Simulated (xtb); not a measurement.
CoN$_{4}$H$_{12}$F$_{2}$: geometry relaxation (part 4 of 4)

Continued. System: CoN$_{4}$H$_{12}$F$_{2}$ (cis-CoF2(NH3)4), multiplicity 2. Method: GFN2-xTB (xtb 6.7.1). 

Geometry of the input (Å):
```
Co 0.2260  -0.0534  0.2326
F  0.1118  0.0610  2.0596
N  0.2635  -0.0566  -1.7684
H  1.3588  -0.0537  -1.8657
H  -0.0736  0.7999  -2.2357
H  -0.0938  -0.6742  -2.2470
F  2.0242  -0.0102  0.1221
N  -1.8229  -0.1097  0.2671
H  -1.9070  -0.0669  1.2753
H  -2.2259  -0.8598  -0.1765
H  -2.3019  0.8753  0.0300
N  0.4126  2.3538  0.4683
H  1.3314  2.3813  0.3109
H  0.1901  2.3044  1.4701
H  0.0422  3.1339  0.0666
N  0.3195  -2.3298  0.4151
H  0.0182  -3.2442  0.1446
H  0.3780  -2.3584  1.4200
H  1.4090  -2.4575  0.2444
```

### File xtbopt.xyz
```
19
 energy: -30.985796103638 gnorm: 0.000430560709 xtb: 6.7.1
Co           0.20615956746108       -0.01914622870535        0.23964687360594
F            0.07264997849978       -0.03078300308660        2.05372990527153
N            0.29830885634306       -0.00953053009192       -1.80932602989492
H            1.30975765298781       -0.01149376790653       -1.90507718439782
H           -0.06199194406442        0.81855730170775       -2.26762463555399
H           -0.06635168688012       -0.83181502614157       -2.27434211753746
F            2.02134281537730       -0.00790290722947        0.13078108579346
N           -1.84353236356518       -0.02893246120754        0.30187754136889
H           -1.95336958761259       -0.03565126030770        1.31184654973304
H           -2.29873825609951       -0.85241743465563       -0.07244592663188
H           -2.30181228611958        0.79786514357528       -0.06141465135344
N            0.39615331201374        2.31223554462739        0.46524522620384
H            1.40154798293721        2.30094586781888        0.33403059200917
H            0.24638391750497        2.28697011309072        1.46781262118502
H            0.02252838021778        3.17830243046233        0.09571997560312
N            0.42887042361619       -2.35055632345588        0.43333449437718
H            0.05430913643492       -3.21752691244341        0.06615060226017
H            0.29577055340076       -2.33094174996923        1.43825729284211
H            1.43190354754666       -2.33295879608168        0.28532778511603
```

### Standard error
```
normal termination of xtb
```

### Trajectory as extended XYZ (Å, eV, eV/Å), 18 frames, from step=0 to step=17
```
19
Properties=species:S:1:pos:R:3 step=0 energy=-841.36868
Co    0.2260   -0.0534    0.2326
F     0.1118    0.0610    2.0596
N     0.2635   -0.0566   -1.7684
H     1.3588   -0.0537   -1.8657
H    -0.0736    0.7999   -2.2357
H    -0.0938   -0.6742   -2.2470
F     2.0242   -0.0102    0.1221
N    -1.8229   -0.1097    0.2671
H    -1.9070   -0.0669    1.2753
H    -2.2259   -0.8598   -0.1765
H    -2.3019    0.8753    0.0300
N     0.4126    2.3538    0.4683
H     1.3314    2.3813    0.3109
H     0.1901    2.3044    1.4701
H     0.0422    3.1339    0.0666
N     0.3195   -2.3298    0.4151
H     0.0182   -3.2442    0.1446
H     0.3780   -2.3584    1.4200
H     1.4090   -2.4575    0.2444
19
Properties=species:S:1:pos:R:3 step=1 energy=-842.93489
Co    0.2263   -0.0348    0.2396
F     0.1075    0.0478    2.0631
N     0.2927   -0.0210   -1.7622
H     1.3343   -0.0418   -1.8632
H    -0.0512    0.8257   -2.2207
H    -0.1193   -0.7565   -2.2889
F     2.0279   -0.0146    0.1223
N    -1.8218   -0.0698    0.2780
H    -1.9073   -0.0807    1.2878
H    -2.2407   -0.8508   -0.1797
H    -2.2900    0.8378    0.0201
N     0.3961    2.3429    0.4719
H     1.3774    2.3644    0.3166
H     0.1942    2.3045    1.4658
H     0.0081    3.1618    0.0573
N     0.3644   -2.3464    0.4187
H     0.0003   -3.2506    0.1367
H     0.3621   -2.3452    1.4361
H     1.3989   -2.4374    0.2345
19
Properties=species:S:1:pos:R:3 step=2 energy=-843.12824
Co    0.2269   -0.0177    0.2374
F     0.0891    0.0047    2.0591
N     0.3030   -0.0122   -1.7728
H     1.3103   -0.0449   -1.8775
H    -0.0330    0.8351   -2.2205
H    -0.1124   -0.7761   -2.2926
F     2.0339   -0.0207    0.1302
N    -1.8222   -0.0448    0.2916
H    -1.9133   -0.1077    1.3032
H    -2.2553   -0.8304   -0.1704
H    -2.2745    0.8126    0.0153
N     0.3868    2.3355    0.4619
H     1.3879    2.3541    0.3224
H     0.2041    2.3073    1.4556
H    -0.0029    3.1762    0.0566
N     0.4013   -2.3544    0.4235
H    -0.0131   -3.2426    0.1342
H     0.3465   -2.3231    1.4452
H     1.3970   -2.4159    0.2311
19
Properties=species:S:1:pos:R:3 step=3 energy=-843.15462
Co    0.2193   -0.0203    0.2402
F     0.0872   -0.0162    2.0600
N     0.3076   -0.0077   -1.7807
H     1.3141   -0.0577   -1.8869
H    -0.0148    0.8496   -2.2173
H    -0.1112   -0.7784   -2.2952
F     2.0288   -0.0144    0.1305
N    -1.8292   -0.0377    0.3010
H    -1.9299   -0.1110    1.3093
H    -2.2697   -0.8301   -0.1487
H    -2.2800    0.8135   -0.0042
N     0.3856    2.3251    0.4537
H     1.3917    2.3407    0.3218
H     0.2182    2.3068    1.4518
H    -0.0031    3.1749    0.0582
N     0.4035   -2.3616    0.4360
H    -0.0083   -3.2433    0.1406
H     0.3556   -2.3182    1.4514
H     1.3943   -2.3786    0.2120
19
Properties=species:S:1:pos:R:3 step=4 energy=-843.16236
Co    0.2136   -0.0185    0.2420
F     0.0801   -0.0269    2.0584
N     0.3071   -0.0036   -1.7905
H     1.3164   -0.0676   -1.8959
H     0.0005    0.8630   -2.2186
H    -0.1141   -0.7773   -2.2989
F     2.0263   -0.0193    0.1360
N    -1.8340   -0.0360    0.3057
H    -1.9450   -0.1106    1.3112
H    -2.2821   -0.8340   -0.1293
H    -2.2906    0.8111   -0.0103
N     0.3851    2.3177    0.4479
H     1.3924    2.3257    0.3187
H     0.2318    2.3049    1.4503
H    -0.0004    3.1746    0.0635
N     0.4160   -2.3602    0.4376
H    -0.0019   -3.2338    0.1369
H     0.3554   -2.3040    1.4502
H     1.4032   -2.3699    0.2184
19
Properties=species:S:1:pos:R:3 step=5 energy=-843.16429
Co    0.2085   -0.0216    0.2431
F     0.0760   -0.0267    2.0574
N     0.3060   -0.0032   -1.7961
H     1.3157   -0.0679   -1.8962
H     0.0059    0.8663   -2.2214
H    -0.1124   -0.7775   -2.3018
F     2.0224   -0.0136    0.1373
N    -1.8387   -0.0356    0.3050
H    -1.9528   -0.1089    1.3108
H    -2.2920   -0.8339   -0.1236
H    -2.2965    0.8117   -0.0075
N     0.3879    2.3136    0.4458
H     1.3946    2.3164    0.3176
H     0.2378    2.2993    1.4488
H     0.0049    3.1729    0.0669
N     0.4205   -2.3594    0.4409
H     0.0030   -3.2295    0.1344
H     0.3591   -2.3013    1.4513
H     1.4099   -2.3658    0.2207
19
Properties=species:S:1:pos:R:3 step=6 energy=-843.16526
Co    0.2053   -0.0211    0.2431
F     0.0695   -0.0269    2.0559
N     0.3037   -0.0032   -1.8017
H     1.3137   -0.0661   -1.8963
H     0.0055    0.8663   -2.2267
H    -0.1115   -0.7788   -2.3037
F     2.0202   -0.0117    0.1395
N    -1.8421   -0.0377    0.3045
H    -1.9565   -0.1062    1.3113
H    -2.2993   -0.8363   -0.1188
H    -2.2991    0.8111   -0.0072
N     0.3906    2.3129    0.4458
H     1.3963    2.3087    0.3169
H     0.2411    2.2935    1.4486
H     0.0112    3.1747    0.0719
N     0.4283   -2.3547    0.4407
H     0.0059   -3.2208    0.1281
H     0.3579   -2.2970    1.4508
H     1.4193   -2.3717    0.2308
19
Properties=species:S:1:pos:R:3 step=7 energy=-843.16560
Co    0.2036   -0.0219    0.2428
F     0.0667   -0.0252    2.0556
N     0.3019   -0.0040   -1.8056
H     1.3120   -0.0637   -1.8959
H    -0.0001    0.8627   -2.2330
H    -0.1107   -0.7823   -2.3035
F     2.0187   -0.0069    0.1389
N    -1.8450   -0.0397    0.3029
H    -1.9565   -0.1015    1.3110
H    -2.3055   -0.8377   -0.1172
H    -2.2975    0.8102   -0.0110
N     0.3923    2.3134    0.4487
H     1.3974    2.3027    0.3173
H     0.2426    2.2893    1.4513
H     0.0166    3.1777    0.0779
N     0.4325   -2.3514    0.4409
H     0.0092   -3.2150    0.1225
H     0.3557   -2.2971    1.4510
H     1.4260   -2.3745    0.2390
19
Properties=species:S:1:pos:R:3 step=8 energy=-843.16577
Co    0.2045   -0.0212    0.2424
F     0.0665   -0.0259    2.0560
N     0.3013   -0.0049   -1.8069
H     1.3112   -0.0623   -1.8980
H    -0.0047    0.8589   -2.2375
H    -0.1104   -0.7866   -2.3015
F     2.0196   -0.0061    0.1382
N    -1.8451   -0.0401    0.3023
H    -1.9561   -0.0972    1.3105
H    -2.3069   -0.8385   -0.1157
H    -2.2955    0.8090   -0.0168
N     0.3919    2.3139    0.4516
H     1.3970    2.3010    0.3189
H     0.2432    2.2894    1.4544
H     0.0181    3.1798    0.0817
N     0.4334   -2.3501    0.4415
H     0.0107   -3.2126    0.1194
H     0.3539   -2.2991    1.4514
H     1.4270   -2.3722    0.2416
19
Properties=species:S:1:pos:R:3 step=9 energy=-843.16589
Co    0.2050   -0.0219    0.2422
F     0.0686   -0.0251    2.0566
N     0.3007   -0.0066   -1.8086
H     1.3108   -0.0595   -1.9020
H    -0.0114    0.8527   -2.2443
H    -0.1087   -0.7936   -2.2979
F     2.0198   -0.0041    0.1353
N    -1.8457   -0.0394    0.3010
H    -1.9569   -0.0893    1.3094
H    -2.3094   -0.8392   -0.1124
H    -2.2941    0.8081   -0.0251
N     0.3918    2.3132    0.4562
H     1.3971    2.2996    0.3230
H     0.2442    2.2891    1.4591
H     0.0198    3.1803    0.0872
N     0.4351   -2.3495    0.4415
H     0.0151   -3.2107    0.1137
H     0.3487   -2.3015    1.4514
H     1.4297   -2.3675    0.2472
19
Properties=species:S:1:pos:R:3 step=10 energy=-843.16596
Co    0.2059   -0.0209    0.2411
F     0.0670   -0.0266    2.0560
N     0.2998   -0.0082   -1.8103
H     1.3101   -0.0570   -1.9052
H    -0.0168    0.8473   -2.2503
H    -0.1067   -0.7996   -2.2950
F     2.0206   -0.0051    0.1350
N    -1.8454   -0.0381    0.3003
H    -1.9568   -0.0822    1.3089
H    -2.3096   -0.8399   -0.1085
H    -2.2937    0.8078   -0.0302
N     0.3919    2.3130    0.4594
H     1.3972    2.2996    0.3263
H     0.2445    2.2885    1.4622
H     0.0207    3.1806    0.0909
N     0.4354   -2.3482    0.4423
H     0.0190   -3.2088    0.1086
H     0.3460   -2.3048    1.4515
H     1.4308   -2.3619    0.2505
19
Properties=species:S:1:pos:R:3 step=11 energy=-843.16606
Co    0.2058   -0.0205    0.2404
F     0.0676   -0.0267    2.0554
N     0.2995   -0.0094   -1.8106
H     1.3098   -0.0538   -1.9061
H    -0.0213    0.8430   -2.2537
H    -0.1032   -0.8044   -2.2924
F     2.0204   -0.0060    0.1337
N    -1.8452   -0.0360    0.2998
H    -1.9563   -0.0759    1.3088
H    -2.3089   -0.8404   -0.1044
H    -2.2945    0.8081   -0.0340
N     0.3921    2.3126    0.4611
H     1.3976    2.3005    0.3291
H     0.2438    2.2871    1.4639
H     0.0205    3.1801    0.0927
N     0.4356   -2.3481    0.4415
H     0.0235   -3.2092    0.1035
H     0.3413   -2.3074    1.4503
H     1.4318   -2.3586    0.2546
19
Properties=species:S:1:pos:R:3 step=12 energy=-843.16625
Co    0.2061   -0.0200    0.2381
F     0.0693   -0.0276    2.0532
N     0.2983   -0.0127   -1.8111
H     1.3094   -0.0415   -1.9070
H    -0.0378    0.8293   -2.2631
H    -0.0900   -0.8196   -2.2838
F     2.0204   -0.0071    0.1308
N    -1.8438   -0.0289    0.2992
H    -1.9532   -0.0550    1.3091
H    -2.3049   -0.8420   -0.0906
H    -2.2975    0.8084   -0.0459
N     0.3929    2.3117    0.4657
H     1.3986    2.3033    0.3363
H     0.2416    2.2836    1.4681
H     0.0196    3.1785    0.0972
N     0.4346   -2.3492    0.4374
H     0.0393   -3.2133    0.0865
H     0.3226   -2.3165    1.4453
H     1.4344   -2.3461    0.2681
19
Properties=species:S:1:pos:R:3 step=13 energy=-843.16633
Co    0.2056   -0.0194    0.2382
F     0.0715   -0.0284    2.0531
N     0.2984   -0.0129   -1.8104
H     1.3097   -0.0334   -1.9057
H    -0.0447    0.8246   -2.2649
H    -0.0823   -0.8251   -2.2801
F     2.0200   -0.0077    0.1299
N    -1.8437   -0.0271    0.2997
H    -1.9529   -0.0473    1.3097
H    -2.3030   -0.8438   -0.0844
H    -2.2995    0.8067   -0.0507
N     0.3934    2.3118    0.4659
H     1.3992    2.3034    0.3369
H     0.2416    2.2835    1.4682
H     0.0196    3.1783    0.0975
N     0.4330   -2.3497    0.4356
H     0.0449   -3.2152    0.0800
H     0.3153   -2.3209    1.4423
H     1.4336   -2.3423    0.2727
19
Properties=species:S:1:pos:R:3 step=14 energy=-843.16641
Co    0.2059   -0.0189    0.2383
F     0.0716   -0.0297    2.0527
N     0.2982   -0.0123   -1.8101
H     1.3096   -0.0216   -1.9051
H    -0.0549    0.8191   -2.2677
H    -0.0727   -0.8315   -2.2759
F     2.0207   -0.0079    0.1304
N    -1.8432   -0.0265    0.3012
H    -1.9524   -0.0379    1.3113
H    -2.3004   -0.8476   -0.0759
H    -2.3009    0.8028   -0.0575
N     0.3945    2.3122    0.4663
H     1.4001    2.3021    0.3365
H     0.2433    2.2847    1.4687
H     0.0206    3.1785    0.0979
N     0.4313   -2.3502    0.4326
H     0.0524   -3.2174    0.0708
H     0.3026   -2.3258    1.4385
H     1.4337   -2.3369    0.2807
19
Properties=species:S:1:pos:R:3 step=15 energy=-843.16639
Co    0.2062   -0.0184    0.2384
F     0.0717   -0.0312    2.0523
N     0.2980   -0.0117   -1.8099
H     1.3095   -0.0088   -1.9045
H    -0.0658    0.8133   -2.2707
H    -0.0624   -0.8383   -2.2714
F     2.0215   -0.0081    0.1309
N    -1.8426   -0.0259    0.3027
H    -1.9519   -0.0280    1.3129
H    -2.2977   -0.8518   -0.0668
H    -2.3024    0.7987   -0.0648
N     0.3957    2.3125    0.4667
H     1.4010    2.3007    0.3361
H     0.2451    2.2860    1.4691
H     0.0217    3.1788    0.0983
N     0.4294   -2.3508    0.4295
H     0.0604   -3.2196    0.0610
H     0.2890   -2.3311    1.4344
H     1.4337   -2.3310    0.2892
19
Properties=species:S:1:pos:R:3 step=16 energy=-843.16645
Co    0.2063   -0.0191    0.2392
F     0.0718   -0.0308    2.0531
N     0.2984   -0.0104   -1.8094
H     1.3097   -0.0128   -1.9046
H    -0.0611    0.8179   -2.2676
H    -0.0666   -0.8327   -2.2742
F     2.0215   -0.0075    0.1313
N    -1.8430   -0.0280    0.3023
H    -1.9526   -0.0351    1.3122
H    -2.2986   -0.8510   -0.0723
H    -2.3014    0.7988   -0.0604
N     0.3956    2.3125    0.4653
H     1.4009    2.3009    0.3343
H     0.2455    2.2869    1.4678
H     0.0217    3.1786    0.0962
N     0.4290   -2.3508    0.4319
H     0.0550   -3.2187    0.0669
H     0.2957   -2.3295    1.4369
H     1.4320   -2.3339    0.2845
19
Properties=species:S:1:pos:R:3 step=17 energy=-843.16647
Co    0.2062   -0.0192    0.2397
F     0.0727   -0.0308    2.0537
N     0.2983   -0.0095   -1.8093
H     1.3098   -0.0115   -1.9051
H    -0.0620    0.8186   -2.2676
H    -0.0664   -0.8318   -2.2743
F     2.0213   -0.0079    0.1308
N    -1.8435   -0.0289    0.3019
H    -1.9534   -0.0357    1.3118
H    -2.2987   -0.8524   -0.0725
H    -2.3018    0.7979   -0.0614
N     0.3962    2.3122    0.4652
H     1.4016    2.3009    0.3340
H     0.2464    2.2870    1.4678
H     0.0225    3.1783    0.0957
N     0.4289   -2.3506    0.4333
H     0.0543   -3.2175    0.0662
H     0.2958   -2.3309    1.4383
H     1.4319   -2.3330    0.2853
```

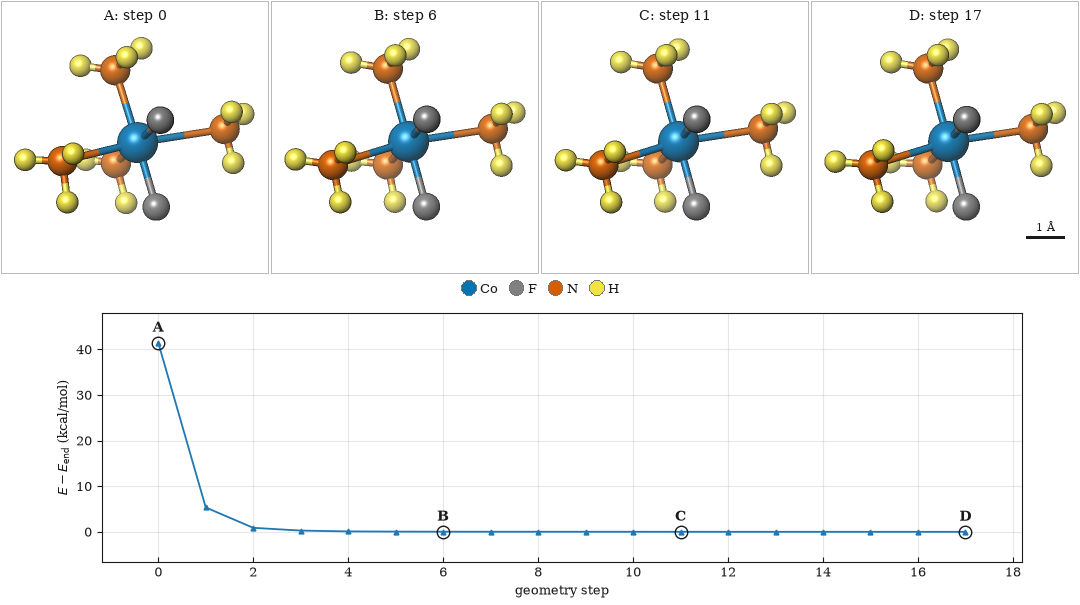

Frames of the relaxation (ball-and-stick view, seen at a tilt) above the curves, on which the letters mark them (steps are counted from 0).

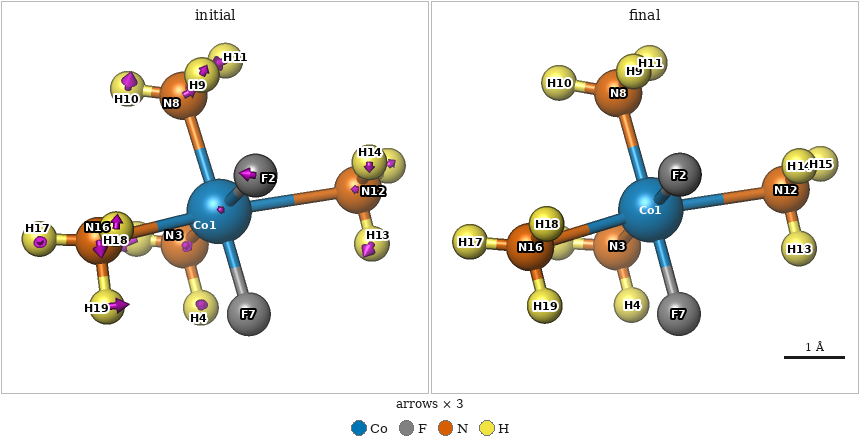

Before (left) and after (right) the relaxation, at one scale (ball-and-stick view, seen at a tilt). The pink arrows give the displacements, magnified 3 times. The atom that moves furthest after the best rigid fit is H6 (0.16 Å). By element the largest moves are H 0.16 Å, N 0.11 Å, F 0.10 Å, Co 0.04 Å. Among the contacts that change: N3–H6 0.859 → 1.013 Å, N8–H11 1.121 → 1.013 Å, N16–H19 1.110 → 1.014 Å, N3–H4 1.100 → 1.016 Å. Among the angles that change: H18–N16–H19 95.3° → 105.9°, H17–N16–H19 98.6° → 109.1°, H9–N8–H11 97.9° → 108.2°. Over 17 geometry steps the energy falls by 41.5 kcal/mol. (Atoms are counted from 1 in the order of the input.)

### Results in brief

| quantity | value |
| --- | --- |
| outcome | converged |
| electrons treated | 55 |
| total energy | −30.985796 hartree |
| dispersion energy | −0.011160 hartree |
| basis functions | 46 |
| dipole moment | 8.61 D |
| hardware | 1 thread of Intel Xeon @ 2.70GHz, 189 GiB of memory available, shared host |
| peak memory | 0.071 GiB |

### Remarks

Settings noted for this run: method = gfn2-xtb; task = optimise; opt_level = tight; x = {}; partner = base. Also noted for this run: no spin polarisation: high-spin states lie too high.

The xtb run behind this (19 atoms in its input) took 0.24 s on one thread of Intel Xeon at 2.7 GHz. The command was `xtb struc.xyz --gfn 2 --chrg 0 --uhf 1 -o tight > struc.out 2> xtb.err`. The machine was shared with other jobs, which can slow a run.
